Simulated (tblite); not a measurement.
## Run report: C₄H₈N₂PSi, geometry relaxation (part 1 of 3)

System: C₄H₈N₂PSi, multiplicity 2.
Method: GFN2-xTB geometry optimisation, gas phase (tblite 0.8.0).

It belongs to a series of runs on one base structure; here: H removed from sp2 C.

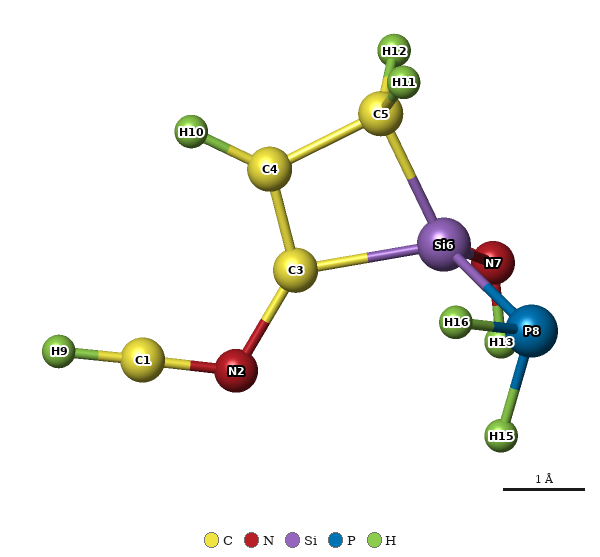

The starting structure (ball-and-stick view, seen on its broad side; atoms are numbered from 1 in the order of the input).

The input
```
{"job": {"kind": "relax", "xc": "GFN2-xTB", "basis": "xTB"}, "charge": 0, "multiplicity": 2}
C      2.761300     1.118600    -0.398900
N      1.732300     0.834700    -0.918200
C      0.787300     0.199100     0.026300
C      0.819400    -0.169500     1.315900
C     -0.596200    -0.772200     1.523200
Si    -0.976500    -0.387800    -0.263700
N     -1.029600    -1.646900    -1.380800
P     -2.337500     1.220200    -0.733400
H      3.682900     1.386700     0.059200
H      1.623000    -0.100300     2.062800
H     -1.227700    -0.246800     2.240100
H     -0.625800    -1.839200     1.769300
H     -0.939600    -1.257200    -2.301700
H     -0.199100    -2.231600    -1.255500
H     -1.684800     1.704100    -1.888700
H     -1.797100     2.196900     0.132800
```

The first line tells a small driver script what to run in tblite; the rest is the geometry in Å.

Hardware: 1 CPU thread, shared host.

Launched with:
```bash
OMP_NUM_THREADS=1 python <driver script> task.json out
```

Log
```
step      E/eV     max force
  0    -612.96997    4.550
  1    -613.04573    6.159
  2    -613.35076    2.174
  3    -613.54490    2.107
  4    -613.74220    1.507
  5    -613.85443    1.467
  6    -613.92432    0.722
  7    -613.97106    0.505
  8    -613.99141    0.516
  9    -614.01856    0.532
 10    -614.03550    0.431
 11    -614.04669    0.273
 12    -614.05617    0.307
 13    -614.06799    0.404
 14    -614.08035    0.501
 15    -614.09261    0.484
 16    -614.10475    0.326
 17    -614.12030    0.399
 18    -614.14334    0.692
 19    -614.17271    0.907
 20    -614.20229    0.794
 21    -614.24193    0.460
 22    -614.26731    0.660
 23    -614.28106    1.274
 24    -614.31690    0.593
 25    -614.33941    0.446
 26    -614.36231    0.332
 27    -614.37181    0.334
 28    -614.38533    0.296
 29    -614.39818    0.456
 30    -614.42054    0.660
 31    -614.44035    0.585
 32    -614.45021    1.095
 33    -614.46801    0.347
 34    -614.48198    0.318
 35    -614.50336    0.342
 36    -614.53044    0.448
 37    -614.55057    0.408
 38    -614.56787    0.311
 39    -614.58382    0.335
 40    -614.59719    0.604
 41    -614.60696    0.356
 42    -614.61669    0.291
 43    -614.62694    0.300
 44    -614.63410    0.238
 45    -614.64054    0.251
 46    -614.64509    0.231
 47    -614.65065    0.228
 48    -614.65871    0.272
 49    -614.66636    0.226
 50    -614.67197    0.181
 51    -614.67600    0.299
 52    -614.67950    0.227
 53    -614.68326    0.197
 54    -614.68762    0.163
 55    -614.69064    0.206
 56    -614.69576    0.270
 57    -614.70044    0.240
 58    -614.70411    0.118
 59    -614.70575    0.085
 60    -614.70658    0.110
 61    -614.70734    0.070
 62    -614.70808    0.070
 63    -614.70867    0.088
 64    -614.70903    0.052
 65    -614.70923    0.059
 66    -614.70939    0.041
 67    -614.70957    0.032
 68    -614.70973    0.036
 69    -614.70983    0.021
 70    -614.70988    0.019
 71    -614.70993    0.017
 72    -614.71001    0.019
 73    -614.71011    0.025
 74    -614.71025    0.030
 75    -614.71038    0.027
 76    -614.71048    0.028
 77    -614.71057    0.030
 78    -614.71070    0.031
 79    -614.71088    0.044
 80    -614.71109    0.047
 81    -614.71126    0.034
 82    -614.71135    0.019
 83    -614.71141    0.019
 84    -614.71148    0.021
 85    -614.71156    0.020
 86    -614.71163    0.016
 87    -614.71167    0.017
 88    -614.71170    0.013
 89    -614.71172    0.013
 90    -614.71175    0.012
 91    -614.71177    0.013
 92    -614.71179    0.018
 93    -614.71182    0.018
 94    -614.71188    0.024
 95    -614.71196    0.027
 96    -614.71206    0.023
 97    -614.71212    0.016
 98    -614.71216    0.015
 99    -614.71219    0.017
100    -614.71225    0.024
101    -614.71234    0.025
102    -614.71241    0.017
103    -614.71244    0.010
104    -614.71245    0.012
105    -614.71246    0.011
106    -614.71249    0.015
107    -614.71252    0.017
108    -614.71255    0.014
109    -614.71256    0.008
```

Trajectory as extended XYZ (Å, eV, eV/Å), 30 of the 110 frames kept, from step=0 to step=109
```
16
Properties=species:S:1:pos:R:3:forces:R:3 step=0 energy=-612.96997
C     2.7613    1.1186   -0.3989    4.2100   1.5810   0.6940
N     1.7323    0.8347   -0.9182   -2.9040  -1.3860   0.6300
C     0.7873    0.1991    0.0263   -0.2960   0.0500  -0.4830
C     0.8194   -0.1695    1.3159   -0.3640  -0.2620   0.2210
C    -0.5962   -0.7722    1.5232    0.8300  -0.1410   0.8290
Si   -0.9765   -0.3878   -0.2637    0.4720   0.9520   0.1760
N    -1.0296   -1.6469   -1.3808    0.5500  -1.4350  -0.8590
P    -2.3375    1.2202   -0.7334   -1.2660   1.5600  -0.4820
H     3.6829    1.3867    0.0592   -0.3940  -0.1510  -0.1130
H     1.6230   -0.1003    2.0628   -0.5830  -0.0730  -0.3800
H    -1.2277   -0.2468    2.2401    0.3110  -0.0030   0.1390
H    -0.6258   -1.8392    1.7693    0.2860   0.3010   0.1310
H    -0.9396   -1.2572   -2.3017   -0.2650  -0.1740  -0.5350
H    -0.1991   -2.2316   -1.2555   -0.5170  -0.1490  -0.1410
H    -1.6848    1.7041   -1.8887   -0.0590  -0.2190   0.5740
H    -1.7971    2.1969    0.1328   -0.0100  -0.4500  -0.4010
16
Properties=species:S:1:pos:R:3:forces:R:3 step=4 energy=-613.74220
C     2.8508    1.1869   -0.5166    1.1870   0.5430  -0.7530
N     1.7237    0.7812   -0.7410    0.6880   0.3420  -0.2180
C     0.7744    0.2036    0.0337   -0.3320  -0.0100   0.5940
C     0.7943   -0.1853    1.3157   -0.1900  -0.1160   0.2090
C    -0.5546   -0.7684    1.5568   -0.8110  -0.1400  -0.5030
Si   -0.9882   -0.3474   -0.2980   -0.4720  -0.0310   0.0390
N    -1.0210   -1.6819   -1.4184    0.2430   0.2720  -0.0250
P    -2.4536    1.3176   -0.7661   -0.0100  -0.4560   0.0890
H     3.7135    1.3887    0.1008   -0.6300  -0.2280   0.2330
H     1.5791   -0.1072    2.0349    0.3040  -0.0280   0.2760
H    -1.1893   -0.2449    2.2666    0.2340   0.0510   0.2610
H    -0.5896   -1.8276    1.7926    0.2150  -0.0140   0.1520
H    -0.9644   -1.2908   -2.3537   -0.1180  -0.4430  -0.0520
H    -0.2088   -2.2805   -1.2724   -0.3650  -0.0120  -0.2070
H    -1.6821    1.6951   -1.8460    0.0350   0.1500  -0.0740
H    -1.7919    2.1698    0.0995    0.0200   0.1190  -0.0210
16
Properties=species:S:1:pos:R:3:forces:R:3 step=8 energy=-613.99141
C     2.9342    1.2335   -0.6377    0.1890  -0.0730  -0.1330
N     1.7984    0.7958   -0.6685   -0.1920  -0.0090  -0.0930
C     0.7848    0.2380    0.0620   -0.0140   0.1330   0.1790
C     0.7690   -0.1981    1.3337    0.1100   0.1210  -0.0910
C    -0.6069   -0.7793    1.5339    0.3580   0.1010   0.1800
Si   -1.0168   -0.3366   -0.3039    0.5030   0.1160  -0.0140
N    -1.0077   -1.6579   -1.4282   -0.0530   0.0680  -0.0020
P    -2.4779    1.3084   -0.7699    0.1250  -0.0960   0.0040
H     3.6753    1.3770    0.1375   -0.0560   0.0880   0.1620
H     1.5798   -0.1207    2.0513   -0.2710  -0.1940   0.0140
H    -1.1592   -0.2420    2.3031   -0.0770  -0.0780   0.0140
H    -0.5635   -1.8287    1.8138   -0.1280  -0.0260  -0.0430
H    -0.9892   -1.3497   -2.3879   -0.1590  -0.1330  -0.1350
H    -0.2432   -2.3064   -1.2969   -0.1160  -0.0770   0.0130
H    -1.6871    1.7066   -1.8371   -0.1000   0.0420  -0.0570
H    -1.7975    2.1691    0.0834   -0.1190   0.0200   0.0000
16
Properties=species:S:1:pos:R:3:forces:R:3 step=11 energy=-614.04669
C     2.9598    1.2175   -0.6643   -0.1820  -0.1720   0.1090
N     1.8077    0.8118   -0.6878    0.1520  -0.0240   0.1140
C     0.8050    0.2791    0.0763    0.0610   0.0300   0.0090
C     0.7784   -0.1866    1.3377    0.1140   0.0120   0.0980
C    -0.5897   -0.7741    1.5441    0.0730   0.0510  -0.1060
Si   -0.9580   -0.3237   -0.3018   -0.0530   0.0350  -0.2090
N    -1.0087   -1.6374   -1.4291    0.0320  -0.0150  -0.0370
P    -2.4465    1.2762   -0.7660   -0.1840   0.0650  -0.0540
H     3.6447    1.3871    0.1584    0.0520   0.1500   0.0040
H     1.5599   -0.1513    2.0725    0.1500  -0.0600   0.1980
H    -1.1656   -0.2524    2.3116    0.0600  -0.0380  -0.0770
H    -0.5778   -1.8317    1.8091    0.0520   0.0910  -0.0690
H    -1.0184   -1.3829   -2.4060   -0.1790  -0.0100   0.0130
H    -0.2734   -2.3167   -1.3001   -0.0630  -0.1340   0.0290
H    -1.7056    1.7178   -1.8496   -0.0330   0.0130  -0.0140
H    -1.8193    2.1761    0.0835   -0.0510   0.0050  -0.0100
16
Properties=species:S:1:pos:R:3:forces:R:3 step=15 energy=-614.09261
C     2.9875    1.1792   -0.6564    0.4510   0.0750   0.1590
N     1.8339    0.8027   -0.6606   -0.1110  -0.1640  -0.0110
C     0.8287    0.3140    0.1041   -0.0280  -0.0640   0.0360
C     0.8117   -0.1762    1.3613   -0.0980  -0.0970   0.0320
C    -0.5628   -0.7571    1.5225   -0.1340  -0.0480  -0.0270
Si   -0.9237   -0.2953   -0.3388   -0.0350  -0.0080   0.2440
N    -1.0007   -1.6287   -1.4406   -0.0230   0.0620   0.1020
P    -2.4737    1.2742   -0.7807    0.1140  -0.0640  -0.0130
H     3.6348    1.4408    0.1733    0.1100   0.2140  -0.0590
H     1.5748   -0.1918    2.1297   -0.0280   0.0420  -0.1990
H    -1.1496   -0.2654    2.2990   -0.0050   0.1250  -0.0610
H    -0.5666   -1.8127    1.7851    0.1060  -0.0780  -0.1360
H    -1.0935   -1.4209   -2.4237   -0.0480  -0.0620   0.0720
H    -0.3210   -2.3636   -1.3012   -0.0980   0.0420  -0.0710
H    -1.7332    1.7315   -1.8593   -0.0780   0.0440  -0.0280
H    -1.8543    2.1784    0.0749   -0.0950  -0.0180  -0.0390
16
Properties=species:S:1:pos:R:3:forces:R:3 step=19 energy=-614.17271
C     3.0931    1.1005   -0.5711   -0.4010  -0.0670   0.0370
N     1.9259    0.7393   -0.5942    0.7630   0.0590   0.4860
C     0.8706    0.3392    0.1443    0.1670  -0.0380  -0.3770
C     0.8310   -0.1904    1.3929   -0.0300   0.1380  -0.3730
C    -0.5585   -0.7506    1.4891    0.2820  -0.0290   0.3200
Si   -0.8905   -0.2571   -0.3339    0.1940  -0.0740  -0.3860
N    -1.0005   -1.5947   -1.4269   -0.1170  -0.0290  -0.0100
P    -2.4889    1.2440   -0.8116   -0.0790  -0.0920  -0.0020
H     3.6822    1.6343    0.1686   -0.1020   0.0820  -0.1860
H     1.6030   -0.2386    2.1514   -0.1560  -0.0170  -0.1820
H    -1.1347   -0.2422    2.2524   -0.2320  -0.1670   0.2290
H    -0.5139   -1.8137    1.6892   -0.2770  -0.1460   0.1390
H    -1.2404   -1.4910   -2.4007   -0.0670   0.1980   0.1410
H    -0.4331   -2.4210   -1.3200    0.0430   0.1220   0.1720
H    -1.8050    1.7707   -1.8909    0.0360  -0.0070  -0.0320
H    -1.9479    2.1801    0.0501   -0.0240   0.0670   0.0270
16
Properties=species:S:1:pos:R:3:forces:R:3 step=23 energy=-614.28106
C     3.2421    1.0536   -0.4736    1.0170   0.6410   0.4210
N     2.1116    0.6543   -0.4099   -0.5780   0.1850  -0.1980
C     0.9424    0.3323    0.1016    0.2290  -0.3950   0.2880
C     0.8320   -0.1917    1.3579   -0.0310  -0.1310   0.2850
C    -0.5370   -0.7526    1.4911   -0.4510   0.0740  -0.5970
Si   -0.8351   -0.2275   -0.3721   -0.1780  -0.0030   0.1800
N    -1.0328   -1.5792   -1.4124   -0.1440  -0.2700  -0.4220
P    -2.5195    1.2061   -0.8471    0.2860   0.0600   0.0140
H     3.7210    1.8639    0.1166   -0.3230  -0.3980  -0.6010
H     1.5986   -0.2761    2.1042    0.1650   0.0670   0.0910
H    -1.1558   -0.2629    2.2556    0.2070  -0.3710  -0.0900
H    -0.5165   -1.8407    1.6323   -0.1850   0.3510   0.1800
H    -1.4046   -1.5119   -2.3531    0.0910   0.1240   0.3400
H    -0.5316   -2.4498   -1.3029    0.0000   0.2550   0.1000
H    -1.8710    1.8047   -1.9208   -0.0270  -0.0990   0.0490
H    -2.0514    2.1866    0.0212   -0.0760  -0.0900  -0.0390
16
Properties=species:S:1:pos:R:3:forces:R:3 step=26 energy=-614.36231
C     3.2640    1.0517   -0.4527    0.2470   0.0620   0.0400
N     2.1178    0.6736   -0.4023   -0.1480   0.1640   0.0000
C     0.9644    0.2961    0.0964   -0.0150  -0.1940   0.1710
C     0.8282   -0.2011    1.3650   -0.0060  -0.1440   0.0490
C    -0.5621   -0.7494    1.4554    0.1980  -0.0360   0.2640
Si   -0.8381   -0.2337   -0.3736    0.1340   0.0580  -0.1160
N    -1.0533   -1.5890   -1.4096   -0.0920   0.1180   0.1360
P    -2.4980    1.2001   -0.8453   -0.0630   0.0270  -0.0150
H     3.7206    1.8855    0.0738   -0.0760   0.0220  -0.2620
H     1.6125   -0.2684    2.1036   -0.1510  -0.0140   0.0550
H    -1.1548   -0.3031    2.2540   -0.0620   0.0890  -0.0690
H    -0.5516   -1.8210    1.6499   -0.0800  -0.0680  -0.0960
H    -1.4100   -1.4831   -2.3415    0.0210  -0.0590  -0.0630
H    -0.5182   -2.4305   -1.2841    0.0180   0.0240  -0.0860
H    -1.8695    1.7963   -1.9230    0.0620  -0.0300  -0.0130
H    -2.0594    2.1851    0.0226    0.0150  -0.0190   0.0060
16
Properties=species:S:1:pos:R:3:forces:R:3 step=30 energy=-614.42054
C     3.3421    1.0293   -0.3842   -0.6480  -0.0920  -0.0840
N     2.1630    0.7189   -0.3303    0.2410   0.1260   0.3620
C     1.0338    0.2254    0.1123    0.2010   0.1340  -0.1730
C     0.8434   -0.2480    1.3869    0.1060  -0.0180  -0.0410
C    -0.5498   -0.7560    1.4538   -0.2610  -0.0640  -0.2330
Si   -0.7825   -0.2081   -0.3943   -0.1100  -0.0710   0.2380
N    -1.1068   -1.5760   -1.3831    0.0290  -0.0830  -0.1510
P    -2.4911    1.1830   -0.8612    0.0700  -0.0640  -0.0110
H     3.7197    1.9943   -0.0611    0.0550  -0.0190  -0.2050
H     1.6028   -0.2876    2.1393    0.0650  -0.0610   0.3120
H    -1.1754   -0.3156    2.2303    0.0760   0.1650  -0.0210
H    -0.6041   -1.8326    1.6120    0.0480  -0.0730  -0.0420
H    -1.4703   -1.4832   -2.3190    0.0570   0.0090   0.0950
H    -0.5482   -2.4097   -1.2862   -0.0350   0.0660  -0.0500
H    -1.8796    1.7939   -1.9419    0.0520   0.0240   0.0180
H    -2.1046    2.1808    0.0152    0.0550   0.0210  -0.0160
16
Properties=species:S:1:pos:R:3:forces:R:3 step=34 energy=-614.48198
C     3.3371    1.0312   -0.3511   -0.0570  -0.0050  -0.1780
N     2.1528    0.7783   -0.2558    0.0300   0.1930   0.1580
C     1.0732    0.1659    0.1237   -0.2860   0.0390   0.1330
C     0.8601   -0.2976    1.4035   -0.1430  -0.0300   0.0190
C    -0.5591   -0.7707    1.4406    0.0740  -0.0360   0.0800
Si   -0.7745   -0.2080   -0.3839    0.0070  -0.1070  -0.0310
N    -1.1359   -1.5761   -1.3693    0.0820   0.1160  -0.0060
P    -2.4865    1.1806   -0.8691    0.2010  -0.0650   0.0490
H     3.7220    2.0317   -0.2035    0.0930   0.0050  -0.1590
H     1.5875   -0.2963    2.2003   -0.1480  -0.0900   0.0040
H    -1.1752   -0.2931    2.2050    0.0910  -0.0090  -0.0210
H    -0.6382   -1.8484    1.5897   -0.0320   0.0240   0.0560
H    -1.4717   -1.4676   -2.3096   -0.0430   0.0570  -0.0850
H    -0.5427   -2.3826   -1.3004    0.0690  -0.1560   0.0010
H    -1.8555    1.7847   -1.9431    0.0330   0.0390   0.0130
H    -2.1012    2.1771    0.0116    0.0280   0.0250  -0.0340
16
Properties=species:S:1:pos:R:3:forces:R:3 step=38 energy=-614.56787
C     3.2477    1.0449   -0.4371   -0.1280  -0.1000  -0.0870
N     2.0707    0.9099   -0.1572    0.0730  -0.0560  -0.0990
C     1.0429    0.1787    0.1855    0.1270   0.1850   0.0890
C     0.8451   -0.3471    1.4339   -0.0710   0.0150   0.1450
C    -0.5650   -0.8058    1.4559   -0.2570  -0.0770  -0.0270
Si   -0.7685   -0.2475   -0.3642    0.1120   0.0880  -0.0250
N    -1.1013   -1.5758   -1.4025    0.1220  -0.0610  -0.0580
P    -2.4200    1.1722   -0.8538   -0.1740   0.1660  -0.0790
H     3.7227    2.0060   -0.3931    0.1860   0.2190  -0.1190
H     1.4957   -0.3398    2.2886    0.1820  -0.0020  -0.0580
H    -1.1368   -0.2584    2.1998   -0.2240  -0.1080   0.1190
H    -0.6848   -1.8679    1.6273   -0.0710  -0.1780   0.1970
H    -1.4246   -1.4397   -2.3471    0.0460   0.0050   0.0630
H    -0.5047   -2.3835   -1.3302   -0.0430  -0.0680  -0.0950
H    -1.7871    1.7787   -1.9223    0.0600  -0.0280  -0.0380
H    -2.0395    2.1840    0.0051    0.0620  -0.0010   0.0720
16
Properties=species:S:1:pos:R:3:forces:R:3 step=41 energy=-614.60696
C     3.2006    1.0623   -0.5110   -0.0870   0.1280   0.0210
N     2.0498    0.9627   -0.1170    0.1210  -0.1790   0.0020
C     1.0286    0.2207    0.2391   -0.0540  -0.0110  -0.0020
C     0.8163   -0.3610    1.4607    0.0440   0.1170   0.0100
C    -0.5968   -0.8353    1.4711    0.0330   0.0520  -0.0310
Si   -0.7581   -0.2570   -0.3704   -0.1110   0.0440   0.3120
N    -1.0563   -1.5786   -1.4311    0.0690   0.1010   0.0600
P    -2.4130    1.1929   -0.8551    0.0690  -0.0180  -0.0210
H     3.7393    2.0031   -0.4931   -0.0870  -0.0720  -0.1110
H     1.4686   -0.3656    2.3142    0.1510  -0.0240   0.0070
H    -1.1477   -0.2634    2.2246   -0.2320  -0.2300  -0.1420
H    -0.7146   -1.8996    1.6866   -0.0300   0.1530  -0.0080
H    -1.3952   -1.4279   -2.3665    0.0550  -0.0300   0.0060
H    -0.4901   -2.4068   -1.3589   -0.0040  -0.0270  -0.0870
H    -1.7429    1.7744   -1.9140    0.0270   0.0130  -0.0710
H    -1.9959    2.1879    0.0095    0.0350  -0.0160   0.0530
16
Properties=species:S:1:pos:R:3:forces:R:3 step=45 energy=-614.64054
C     3.1700    1.0770   -0.5405    0.0310  -0.0560  -0.0660
N     2.0345    0.9543   -0.1182    0.0480  -0.0350   0.0440
C     1.0104    0.2270    0.2552    0.0130   0.0080   0.0520
C     0.8055   -0.3479    1.4838   -0.0430   0.0380   0.0800
C    -0.6080   -0.8425    1.4894    0.0080   0.0450   0.0870
Si   -0.7759   -0.2582   -0.3319    0.0100  -0.0590  -0.1290
N    -1.0235   -1.5656   -1.4244    0.0060  -0.0180  -0.0960
P    -2.3959    1.2084   -0.8572    0.0220   0.0250   0.0000
H     3.7395    1.9983   -0.5643   -0.2430  -0.0560  -0.0250
H     1.4940   -0.3709    2.3111   -0.0160  -0.0380   0.0150
H    -1.2213   -0.3076    2.2157   -0.0480   0.0510   0.0240
H    -0.7388   -1.9001    1.7145    0.1410  -0.0250  -0.1100
H    -1.3534   -1.4099   -2.3627   -0.0020   0.0740   0.0330
H    -0.4717   -2.4067   -1.3841    0.0370   0.0560   0.0870
H    -1.7102    1.7686   -1.9239    0.0230   0.0010   0.0580
H    -1.9627    2.1847    0.0261    0.0120  -0.0100  -0.0540
16
Properties=species:S:1:pos:R:3:forces:R:3 step=49 energy=-614.66636
C     3.1179    1.0639   -0.6074   -0.0630  -0.0360  -0.0180
N     2.0264    0.9690   -0.0737   -0.0630  -0.1830  -0.0170
C     1.0019    0.2485    0.3154    0.0710  -0.0650   0.0320
C     0.7922   -0.3334    1.5385   -0.1080   0.0360   0.0070
C    -0.6157   -0.8423    1.5152   -0.1340  -0.0270  -0.1540
Si   -0.7665   -0.2732   -0.3232    0.1260   0.1400   0.1250
N    -0.9788   -1.5514   -1.4515   -0.0230   0.0450   0.0750
P    -2.3651    1.2163   -0.8595   -0.0220  -0.0410  -0.0100
H     3.6642    1.9905   -0.6821   -0.0290   0.0680  -0.0310
H     1.4819   -0.4138    2.3636   -0.0660   0.0710  -0.0480
H    -1.2766   -0.3190    2.2121    0.0960  -0.0720   0.0290
H    -0.7229   -1.9089    1.7076    0.0660   0.0160   0.0310
H    -1.3291   -1.3858   -2.3783    0.0200   0.0260  -0.0310
H    -0.4532   -2.4055   -1.3951    0.0610  -0.0110   0.0010
H    -1.6624    1.7694   -1.9142    0.0470   0.0050  -0.0080
H    -1.9219    2.1846    0.0210    0.0220   0.0280   0.0170
```

Timing: the GFN2-xTB geometry optimisation behind this (16 atoms in its input) needed 0.76 s (wall time) on one thread of Arm Neoverse V2, with a peak memory of 0.18 GiB. The machine was shared, so the time is rough.
